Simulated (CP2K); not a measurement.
# NEXAFS of vinylketene from linear-response TDDFT, part 2 of 2

Aim: the absorption lines of gas-phase vinylketene (C K edge), atom by atom, and how they depend on functional, basis and the core-level correction.

CP2K 2026.2; core excitations of vinylketene by linear-response TDDFT with core-valence separation.

So far. Step 2 (Relaxing the start structure): The optimisation converged. Bond lengths (Å): C1–C2 1.346, C2–C3 1.456, C3–C4 1.327, C4–O5 1.176, C–H 1.088 to 1.092.

### 4. GW2X correction, C K edge

Level of this step: core excitations by linear-response TDDFT with core-valence separation, all-electron GAPW, PBEh(45%), GW2X correction of the core level (CP2K).

Changed: GW2X switched on. The orbitals of the earlier run with this functional and basis are copied in, so most of the SCF is skipped.

Input file run.inp:

```
&GLOBAL
  PROJECT mol
  RUN_TYPE ENERGY
  PRINT_LEVEL LOW
  PREFERRED_DIAG_LIBRARY SCALAPACK
&END GLOBAL
&FORCE_EVAL
  &DFT
    BASIS_SET_FILE_NAME EMSL_BASIS_SETS
    POTENTIAL_FILE_NAME POTENTIAL
    AUTO_BASIS RI_XAS MEDIUM
    CHARGE 0
    &MGRID
      CUTOFF 300
      REL_CUTOFF 50
      NGRIDS 5
    &END MGRID
    &QS
      METHOD GAPW
    &END QS
    &POISSON
      PERIODIC NONE
      PSOLVER WAVELET
    &END POISSON
    &SCF
      SCF_GUESS RESTART
      EPS_SCF 1.0E-07
      MAX_SCF 60
    &END SCF
    &XC
      &XC_FUNCTIONAL
        &HYB_GGA_XC_PBEH
          _BETA 0.45
        &END HYB_GGA_XC_PBEH
      &END XC_FUNCTIONAL
      &HF
        FRACTION 0.45
        &MEMORY
          MAX_MEMORY 4800
        &END MEMORY
      &END HF
    &END XC
    &XAS_TDP
      &DONOR_STATES
        DEFINE_EXCITED BY_INDEX
        ATOM_LIST 1 2 3 4
        STATE_TYPES 1s 1s 1s 1s
        N_SEARCH 5
        LOCALIZE
      &END DONOR_STATES
      TAMM_DANCOFF T
      N_EXCITED 30
      GRID C 150 200
      &KERNEL
        RI_REGION 3
        &XC_FUNCTIONAL
          &HYB_GGA_XC_PBEH
            _BETA 0.45
          &END HYB_GGA_XC_PBEH
        &END XC_FUNCTIONAL
        &EXACT_EXCHANGE
          FRACTION 0.45
        &END EXACT_EXCHANGE
      &END KERNEL
      &GW2X
      &END GW2X
    &END XAS_TDP
    &LOCALIZE
    &END LOCALIZE
  &END DFT
  &SUBSYS
    &CELL
      ABC 14 14 14
      PERIODIC NONE
    &END CELL
    &TOPOLOGY
      &CENTER_COORDINATES
      &END CENTER_COORDINATES
    &END TOPOLOGY
    &COORD
      C    -1.528381    0.444903   -0.470509
      C    -0.433969    0.241210    0.285458
      C     0.807439   -0.349869   -0.193651
      C     1.868905   -0.546014    0.577994
      O     2.808459   -0.721712    1.262964
      H    -1.559664    0.173379   -1.526231
      H    -2.422987    0.890417   -0.040248
      H    -0.454224    0.530342    1.338267
      H     0.914423   -0.662655   -1.234044
    &END COORD
    &KIND C
      BASIS_SET aug-cc-pVDZ
      POTENTIAL ALL
    &END KIND
    &KIND O
      BASIS_SET aug-cc-pVDZ
      POTENTIAL ALL
    &END KIND
    &KIND H
      BASIS_SET aug-cc-pVDZ
      POTENTIAL ALL
    &END KIND
  &END SUBSYS
&END FORCE_EVAL
```

Run with:

```
$ OMP_NUM_THREADS=2 cp2k.psmp -i run.inp -o run.out
```

Numbers of over 12 decimals in the logs are rounded to 6 here.

The log of the run:

```text
 [... SCF ...]
 Total energy:                                              -229.769320
 [...]
  # Start of calculations for donor state of type 1s for atom   2 of kind C
    The following localized MO(s) have been associated with the donor state(s)
    based on the overlap with the components of a minimal STO basis:
                                             Spin   MO index     overlap(sum)
                                                1          3          0.98432
    The next best overlap for spin 1 is 0.00000 for MO with index    1
    Mulliken population analysis retricted to the associated MO(s) yields:
                                                  Spin  MO index     charge
                                                     1         3      0.983
    - GW2X correction for donor MO with spin  1 and MO index    3:
                             iteration                convergence (eV)
                                     1                       11.223025
                                     2                        1.898256
                                     3                        0.022443
                                     4                        0.000003
      Final GW2X shift for this donor MO (eV):   5.957359
    Calculations done:
    First singlet XAS excitation energy (eV):                287.606057
    Ionization potentials for XPS (GW2X):                    292.695199
  # Start of calculations for donor state of type 1s for atom   3 of kind C
    The following localized MO(s) have been associated with the donor state(s)
    based on the overlap with the components of a minimal STO basis:
                                             Spin   MO index     overlap(sum)
                                                1          4          0.98729
    The next best overlap for spin 1 is 0.00000 for MO with index    1
    Mulliken population analysis retricted to the associated MO(s) yields:
                                                  Spin  MO index     charge
                                                     1         4      0.987
    - GW2X correction for donor MO with spin  1 and MO index    4:
                             iteration                convergence (eV)
[...]
Final GW2X shift for this donor MO (eV):   5.808974
    Calculations done:
    First singlet XAS excitation energy (eV):                287.965104
    Ionization potentials for XPS (GW2X):                    292.484538
  # Computing the RI 3-center Exchange integrals for batch    2(/   2) of 2 atoms of kind: C
  # Start of calculations for donor state of type 1s for atom   1 of kind C
    The following localized MO(s) have been associated with the donor state(s)
    based on the overlap with the components of a minimal STO basis:
                                             Spin   MO index     overlap(sum)
                                                1          5          0.98673
    The next best overlap for spin 1 is 0.00000 for MO with index    1
    Mulliken population analysis retricted to the associated MO(s) yields:
                                                  Spin  MO index     charge
                                                     1         5      0.986
    - GW2X correction for donor MO with spin  1 and MO index    5:
                             iteration                convergence (eV)
[...]
Final GW2X shift for this donor MO (eV):   5.867366
    Calculations done:
    First singlet XAS excitation energy (eV):                286.825329
    Ionization potentials for XPS (GW2X):                    291.759198
  # Start of calculations for donor state of type 1s for atom   4 of kind C
    The following localized MO(s) have been associated with the donor state(s)
    based on the overlap with the components of a minimal STO basis:
                                             Spin   MO index     overlap(sum)
                                                1          2          1.00121
    The next best overlap for spin 1 is 0.00000 for MO with index    1
    Mulliken population analysis retricted to the associated MO(s) yields:
                                                  Spin  MO index     charge
                                                     1         2      1.002
    - GW2X correction for donor MO with spin  1 and MO index    2:
                             iteration                convergence (eV)
[...]
3                        0.021467
                                     4                        0.000003
      Final GW2X shift for this donor MO (eV):   6.624258
    Calculations done:
    First singlet XAS excitation energy (eV):                288.788439
    Ionization potentials for XPS (GW2X):                    296.544949
  !===========================================================================!
  !     End of TDDFPT driven X-rays absorption spectroscopy calculations      !
  !===========================================================================!
 ENERGY| Total FORCE_EVAL ( QS ) energy [hartree]           -228.623654
```

It took 29 s on 2 threads of Arm Neoverse V1, shared host; peak memory 1.8 GiB; 50 s of CPU time.

The closing ENERGY line (-228.624 Ha) differs from the SCF total energy (-229.769 Ha); it is printed after the GW2X step and isn't used here.

Against PBEh(45%) in aug-cc-pVDZ, the leading lines move by +5.86 eV (C1, to 286.82), +5.96 eV (C2, to 287.61), +5.80 eV (C3, to 288.95) and +6.63 eV (C4, to 288.79).

```csv
atom,GW2X shift (eV),core ionisation energy (eV),leading line (eV),term value (eV)
C1,5.87,291.76,286.82,4.94
C2,5.96,292.70,287.61,5.09
C3,5.81,292.48,288.95,3.53
C4,6.62,296.54,288.79,7.75
```

### 5. Another functional, C K edge

Changed: functional from PBEh(45%) to PBE.

Input file run.inp:

```
&GLOBAL
  PROJECT mol
  RUN_TYPE ENERGY
  PRINT_LEVEL LOW
  PREFERRED_DIAG_LIBRARY SCALAPACK
&END GLOBAL
&FORCE_EVAL
  &DFT
    BASIS_SET_FILE_NAME EMSL_BASIS_SETS
    POTENTIAL_FILE_NAME POTENTIAL
    AUTO_BASIS RI_XAS MEDIUM
    CHARGE 0
    &MGRID
      CUTOFF 300
      REL_CUTOFF 50
      NGRIDS 5
    &END MGRID
    &QS
      METHOD GAPW
    &END QS
    &POISSON
      PERIODIC NONE
      PSOLVER WAVELET
    &END POISSON
    &SCF
      SCF_GUESS ATOMIC
      EPS_SCF 1.0E-07
      MAX_SCF 60
    &END SCF
    &XC
      &XC_FUNCTIONAL
        &PBE
        &END PBE
      &END XC_FUNCTIONAL
    &END XC
    &XAS_TDP
      &DONOR_STATES
        DEFINE_EXCITED BY_INDEX
        ATOM_LIST 1 2 3 4
        STATE_TYPES 1s 1s 1s 1s
        N_SEARCH 5
        LOCALIZE
      &END DONOR_STATES
      TAMM_DANCOFF T
      N_EXCITED 30
      GRID C 150 200
      &KERNEL
        RI_REGION 3
        &XC_FUNCTIONAL
          &PBE
          &END PBE
        &END XC_FUNCTIONAL
      &END KERNEL
    &END XAS_TDP
    &LOCALIZE
    &END LOCALIZE
  &END DFT
  &SUBSYS
    &CELL
      ABC 14 14 14
      PERIODIC NONE
    &END CELL
    &TOPOLOGY
      &CENTER_COORDINATES
      &END CENTER_COORDINATES
    &END TOPOLOGY
    &COORD
      C    -1.528381    0.444903   -0.470509
      C    -0.433969    0.241210    0.285458
      C     0.807439   -0.349869   -0.193651
      C     1.868905   -0.546014    0.577994
      O     2.808459   -0.721712    1.262964
      H    -1.559664    0.173379   -1.526231
      H    -2.422987    0.890417   -0.040248
      H    -0.454224    0.530342    1.338267
      H     0.914423   -0.662655   -1.234044
    &END COORD
    &KIND C
      BASIS_SET aug-cc-pVDZ
      POTENTIAL ALL
    &END KIND
    &KIND O
      BASIS_SET aug-cc-pVDZ
      POTENTIAL ALL
    &END KIND
    &KIND H
      BASIS_SET aug-cc-pVDZ
      POTENTIAL ALL
    &END KIND
  &END SUBSYS
&END FORCE_EVAL
```

The log of the run:

```text
 [... SCF ...]
 Total energy:                                              -229.753408
 [...]
  # Start of calculations for donor state of type 1s for atom   2 of kind C
    The following localized MO(s) have been associated with the donor state(s)
    based on the overlap with the components of a minimal STO basis:
                                             Spin   MO index     overlap(sum)
                                                1          4          0.97694
[...]
Mulliken population analysis retricted to the associated MO(s) yields:
                                                  Spin  MO index     charge
                                                     1         2      1.002
    Calculations done:
    First singlet XAS excitation energy (eV):                270.680056
  !===========================================================================!
  !     End of TDDFPT driven X-rays absorption spectroscopy calculations      !
  !===========================================================================!
 ENERGY| Total FORCE_EVAL ( QS ) energy [hartree]           -229.753408
```

It took 69 s on 2 threads; peak memory 1.4 GiB.

Against PBEh(45%) in aug-cc-pVDZ, the leading lines move by -12.90 eV (C1, to 268.06) and -11.48 eV (C4, to 270.68); the strength of C1's goes from 0.0475 to 0.0224. For C2 and C3 the rule picks another line of the list in the two runs, so no shift is given. The next line of C1 over the strength cut lies 1.10 eV higher, against 2.48.

### 6. Another basis, C K edge

Changed: basis from aug-cc-pVDZ to 6-31G*.

Input file run.inp:

```
&GLOBAL
  PROJECT mol
  RUN_TYPE ENERGY
  PRINT_LEVEL LOW
  PREFERRED_DIAG_LIBRARY SCALAPACK
&END GLOBAL
&FORCE_EVAL
  &DFT
    BASIS_SET_FILE_NAME EMSL_BASIS_SETS
    POTENTIAL_FILE_NAME POTENTIAL
    AUTO_BASIS RI_XAS MEDIUM
    CHARGE 0
    &MGRID
      CUTOFF 300
      REL_CUTOFF 50
      NGRIDS 5
    &END MGRID
    &QS
      METHOD GAPW
    &END QS
    &POISSON
      PERIODIC NONE
      PSOLVER WAVELET
    &END POISSON
    &SCF
      SCF_GUESS ATOMIC
      EPS_SCF 1.0E-07
      MAX_SCF 60
    &END SCF
    &XC
      &XC_FUNCTIONAL
        &HYB_GGA_XC_PBEH
          _BETA 0.45
        &END HYB_GGA_XC_PBEH
      &END XC_FUNCTIONAL
      &HF
        FRACTION 0.45
        &MEMORY
          MAX_MEMORY 4800
        &END MEMORY
      &END HF
    &END XC
    &XAS_TDP
      &DONOR_STATES
        DEFINE_EXCITED BY_INDEX
        ATOM_LIST 1 2 3 4
        STATE_TYPES 1s 1s 1s 1s
        N_SEARCH 5
        LOCALIZE
      &END DONOR_STATES
      TAMM_DANCOFF T
      N_EXCITED 30
      GRID C 150 200
      &KERNEL
        RI_REGION 3
        &XC_FUNCTIONAL
          &HYB_GGA_XC_PBEH
            _BETA 0.45
          &END HYB_GGA_XC_PBEH
        &END XC_FUNCTIONAL
        &EXACT_EXCHANGE
          FRACTION 0.45
        &END EXACT_EXCHANGE
      &END KERNEL
    &END XAS_TDP
    &LOCALIZE
    &END LOCALIZE
  &END DFT
  &SUBSYS
    &CELL
      ABC 14 14 14
      PERIODIC NONE
    &END CELL
    &TOPOLOGY
      &CENTER_COORDINATES
      &END CENTER_COORDINATES
    &END TOPOLOGY
    &COORD
      C    -1.528381    0.444903   -0.470509
      C    -0.433969    0.241210    0.285458
      C     0.807439   -0.349869   -0.193651
      C     1.868905   -0.546014    0.577994
      O     2.808459   -0.721712    1.262964
      H    -1.559664    0.173379   -1.526231
      H    -2.422987    0.890417   -0.040248
      H    -0.454224    0.530342    1.338267
      H     0.914423   -0.662655   -1.234044
    &END COORD
    &KIND C
      BASIS_SET 6-31G*
      POTENTIAL ALL
    &END KIND
    &KIND O
      BASIS_SET 6-31G*
      POTENTIAL ALL
    &END KIND
    &KIND H
      BASIS_SET 6-31G*
      POTENTIAL ALL
    &END KIND
  &END SUBSYS
&END FORCE_EVAL
```

The log of the run:

```text
 [... SCF ...]
 Total energy:                                              -229.732725
 [...]
  # Start of calculations for donor state of type 1s for atom   2 of kind C
    The following localized MO(s) have been associated with the donor state(s)
    based on the overlap with the components of a minimal STO basis:
                                             Spin   MO index     overlap(sum)
                                                1          3          0.99784
[...]
Mulliken population analysis retricted to the associated MO(s) yields:
                                                  Spin  MO index     charge
                                                     1         2      1.001
    Calculations done:
    First singlet XAS excitation energy (eV):                282.197616
  !===========================================================================!
  !     End of TDDFPT driven X-rays absorption spectroscopy calculations      !
  !===========================================================================!
 ENERGY| Total FORCE_EVAL ( QS ) energy [hartree]           -229.732725
```

Wall time 48 s (2 threads); peak memory 1.5 GiB; 73 s of CPU time.

Against PBEh(45%) in aug-cc-pVDZ, the leading lines move by -0.03 eV (C1, to 280.93), +0.08 eV (C2, to 281.73), +0.04 eV (C3, to 283.19) and +0.04 eV (C4, to 282.20). The next line of C1 over the strength cut lies 2.54 eV higher, against 2.48.

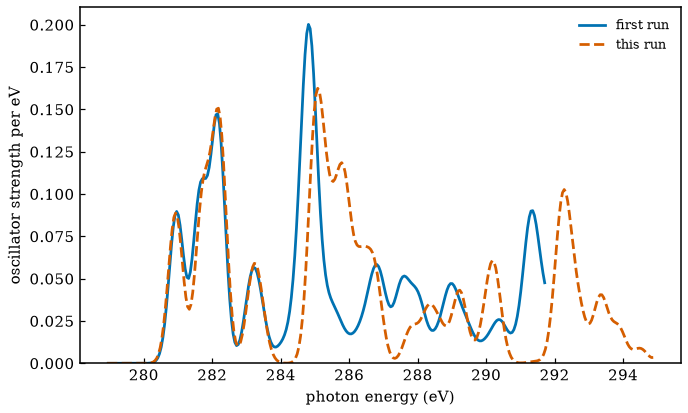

This run beside the first.

### 7. The C K edge level by level

```csv
level,exact exchange (%),C1 (eV),C2 (eV),C3 (eV),C4 (eV)
PBE,0,268.06,268.87*,270.81*,270.68
PBEh(45%),45,280.96,281.65,283.15,282.16
PBEh(45%) + GW2X,45,286.82,287.61,288.95,288.79
```

Leading lines; a star marks one with a weaker line over the strength cut below it.

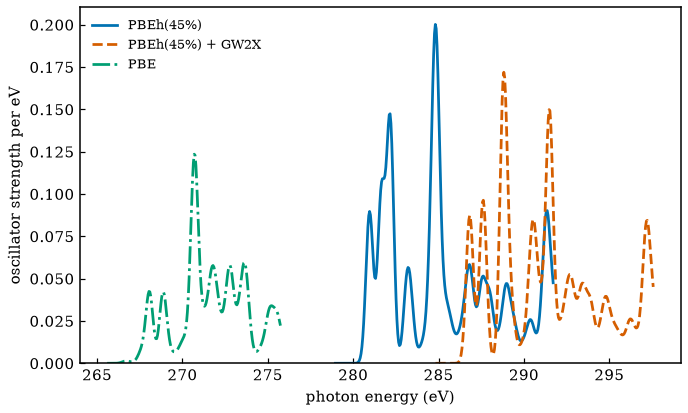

The spectrum at each level.

### 8. Summary of results

```
C 1s ionisation energy, PBEh(45%) + GW2X  : C1 291.76, C2 292.70, C3 292.48 and C4 296.54 eV
C K edge, leading lines, PBEh(45%) + GW2X : C1 286.82 eV, C2 287.61 eV, C3 288.95 eV and C4 288.79 eV
```

What this shows: At the C K edge the leading line of C1 moves from 268.1 eV (PBE) to 281.0 eV (PBEh(45%)); with GW2X it lies at 286.8 eV (PBEh(45%)). At PBEh(45%) + GW2X the leading lines run from C1 (bonded to C and 2 H) to C3 (bonded to 2 C and H) over 2.13 eV. Lines are vertical, at one geometry, with no vibrational structure. GW2X ionisation energies and lines can be off by 1 to 2 eV either way, and a good line position may hide errors that cancel. These values hold no scalar relativity, about 0.1 eV for C 1s. Rydberg lines, and the discretised continuum above threshold, depend on the basis and the box.

[Banner, clock and machine lines of the logs are left out without a mark of their own.]

[Logs are printed without paths, hosts, clocks, repeated set-up lines and the standing remarks that a program may print on its own settings, such as how far it seeks lower states.]

[Hosts, paths, dates, database ids (printed as entryN), source tags and the programs' standing remarks are cut or masked in the printed files.]
